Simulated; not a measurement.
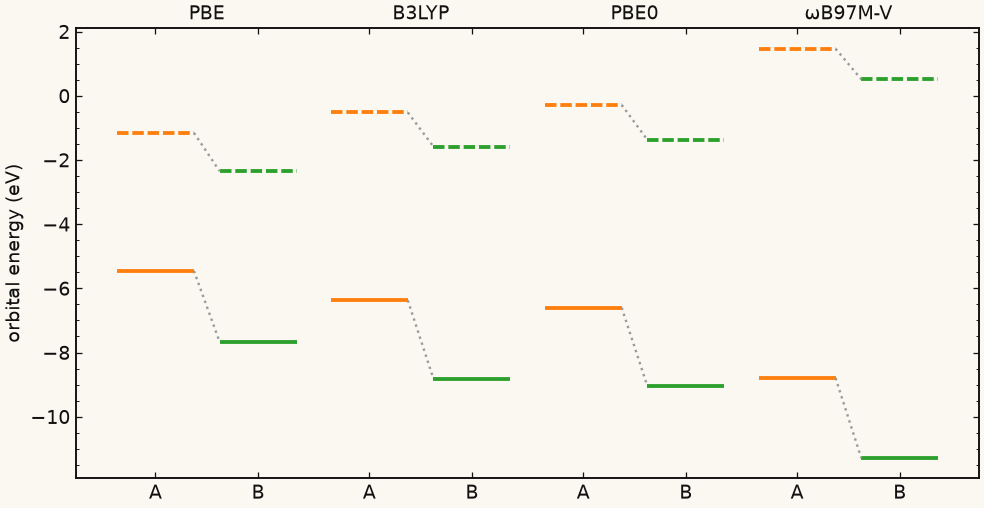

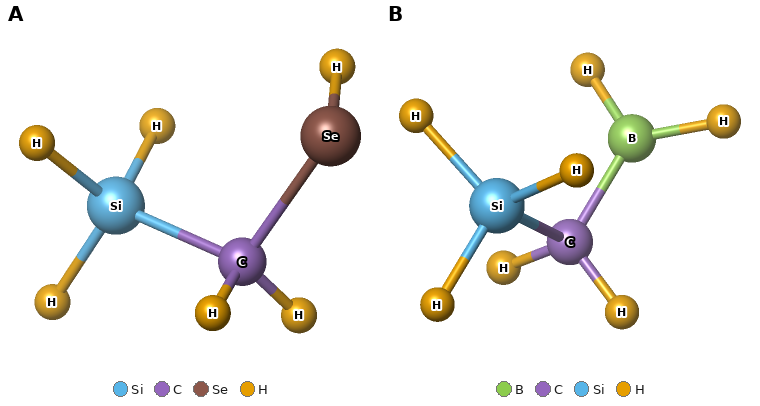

One change: A, CH₆SeSi (SMILES [SiH3]C[SeH]), becomes B, CH₇BSi (SMILES BC[SiH3]). SeH on C is replaced by BH₂. HOMO (solid) and LUMO (dashed) computed in def2-TZVPP at PBE0-D4/def2-TZVP geometries, both minima by their frequencies, gas phase. Empty levels above zero depend strongly on the basis.

### What does the change do to HOMO and LUMO?

PBE: the HOMO falls by 2.21 eV, the LUMO falls by 1.20 eV, and the separation goes from 4.30 to 5.32 eV. B3LYP: the HOMO falls by 2.45 eV, the LUMO falls by 1.07 eV, and the separation goes from 5.86 to 7.24 eV. PBE0: the HOMO falls by 2.44 eV, the LUMO falls by 1.09 eV, and the separation goes from 6.32 to 7.68 eV. ωB97M-V: the HOMO falls by 2.49 eV, the LUMO falls by 0.95 eV, and the separation goes from 10.26 to 11.81 eV.

### Do the functionals agree on the effect?

They agree on the direction for both levels; the HOMO shift lies between −2.49 and −2.21 eV and the LUMO shift between −1.20 and −0.95 eV, while the separations themselves differ by up to 6.5 eV between functionals.
